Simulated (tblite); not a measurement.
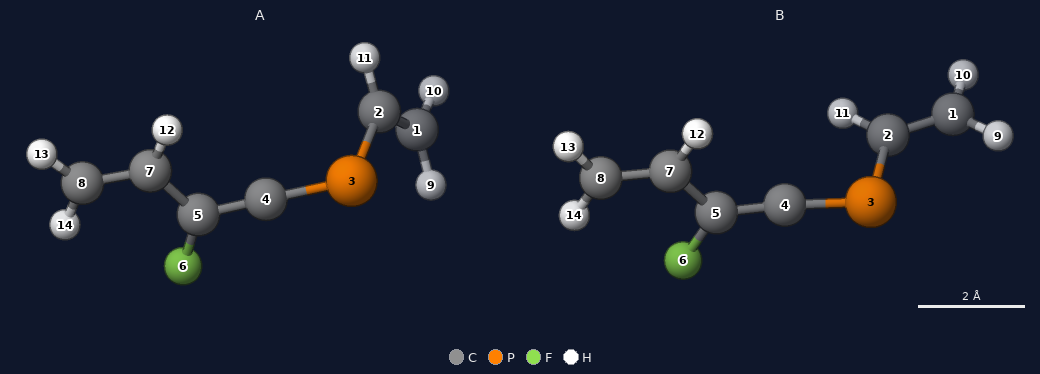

Two geometries of C₆H₆FP, drawn at one scale. One is the start of a relaxation, the other its converged end. Style: ball-and-stick. Shown from a free direction.

The calculation used tblite, GFN2-xTB geometry optimisation, gas phase. 

> Which of the two is the end point?

Structure B is the relaxed one. Over 117 geometry steps the energy falls by 0.568 eV. The largest move after the best rigid fit is that of H11, 1.77 Å. By element the largest moves are H 1.77 Å, C 0.68 Å, P 0.56 Å, F 0.40 Å. Some distances before and after: C5–F6 1.324 → 1.365 Å, C2–P3 1.862 → 1.824 Å, P3–C4 1.674 → 1.637 Å, C1–H9 1.099 → 1.078 Å. Bond angles that change, for instance: F6–C5–C7 127.9° → 115.2°, C2–P3–C4 110.7° → 99.4°, C4–C5–C7 115.1° → 125.0°. Groups turn about C2–P3 by about 75°.
